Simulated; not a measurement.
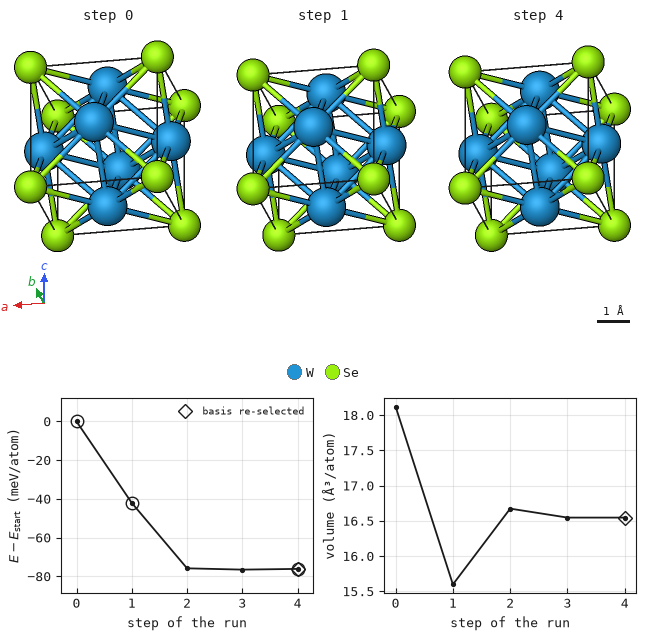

Frames of a relaxation of crystalline W3Se (built on the Cu3Au (L1_2)_221 type) (coarse preliminary run), marked on the history of the run. A ball-and-stick model of the cell of the calculation, seen from a free direction.

Case: Cu3Au (L1_2) type (Pm-3m, No. 221).

Level of theory: DFT PBE, scalar-relativistic, plane waves, PAW. Set-up: plane-wave cutoff 420 eV; k-point mesh 4 × 4 × 4; occupations gaussian; smearing width 0.1 eV; no spin polarisation; cell and atoms relaxed; force threshold 0.04 eV/Å; at most 70 steps.

Q: What happens along the run?

A: Over 3 accepted moves (4 points after the start) the energy falls by 76.1 meV per atom. All forces vanish by symmetry, so only the cell relaxes. Pressure: −14.56 GPa at the start and −0.11 GPa at the end. The SCF was repeated once at an unchanged geometry on a basis and grid sized afresh for the cell, which shifted the energy by 0.4 meV per atom at most. No atom moves by more than 0.005 Å relative to the cell. The drawn cell changes as follows: a = b = c 4.170 → 4.045 Å (−3.0 %); the volume changes by −8.7 %. Some distances before and after: W–W 2.948 → 2.860 Å, Se–W 2.948 → 2.860 Å. The space group stays Pm-3m (No. 221). The run took 9.7 s on 1 thread of Intel(R) Xeon(R) Platinum 8488C (Sapphire Rapids) (shared host), peak memory 0.38 GiB. From step 0 to 1: volume −13.9 %, energy −42.1 meV per atom. From step 1 to 4: volume +6.1 %, energy −34.1 meV per atom.

```json
{"step": "0", "E − E(0), meV/atom": "0.00", "pressure, GPa": "-14.56", "volume, Å³/atom": "18.122", "note": ""}
{"step": "1", "E − E(0), meV/atom": "-42.07", "pressure, GPa": "12.58", "volume, Å³/atom": "15.599", "note": ""}
{"step": "2", "E − E(0), meV/atom": "-75.83", "pressure, GPa": "-1.49", "volume, Å³/atom": "16.675", "note": ""}
{"step": "3", "E − E(0), meV/atom": "-76.50", "pressure, GPa": "-0.10", "volume, Å³/atom": "16.547", "note": ""}
{"step": "4", "E − E(0), meV/atom": "-76.12", "pressure, GPa": "-0.11", "volume, Å³/atom": "16.547", "note": "same geometry, new basis"}
```

Limits of the set-up: the k-point mesh is coarse for a cell with partly filled bands.
